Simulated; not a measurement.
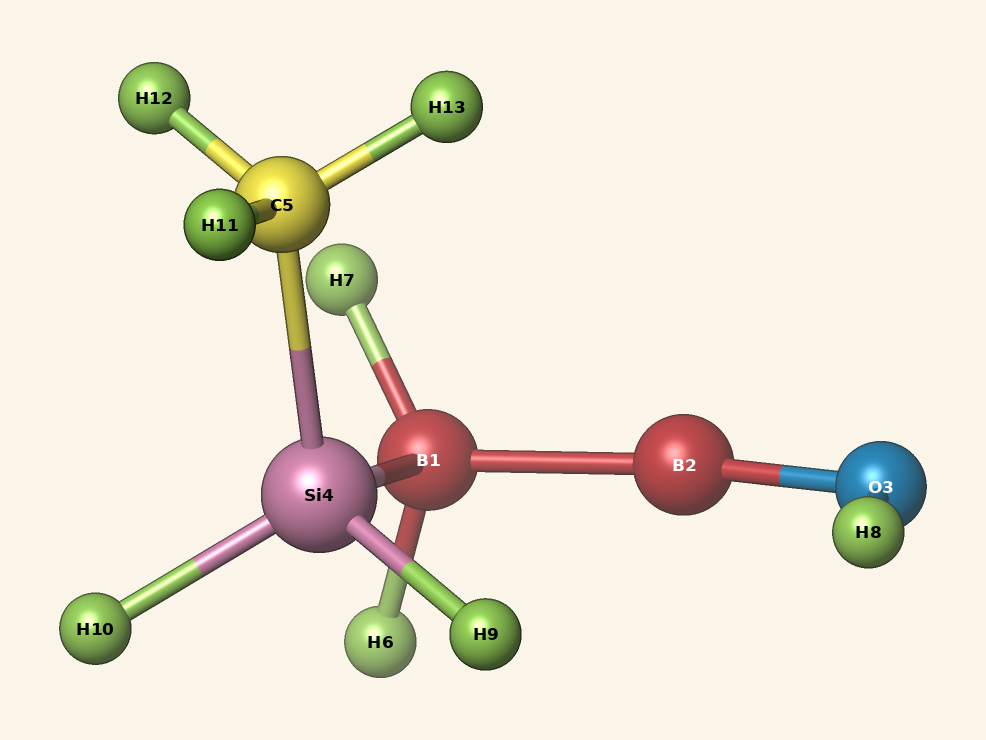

B1 lies behind Si4. The molecule seen a little off the Si4–B1 bond, Si4 in front. Distant atoms are faded towards the background colour. Computed geometry: PBE-D4/def2-SVP optimisation. No frequency run is at hand to confirm it as a minimum.

**What is the torsion angle C5–Si4–B1–B2? The sign is positive where the front bond must turn clockwise to cover the back bond.**

89°, about perpendicular.

Cost: the run behind this (13 atoms in its input) needed 54 s of wall time on 4 threads of Intel Xeon Platinum 8259CL. The host was shared, and the program was a development build.
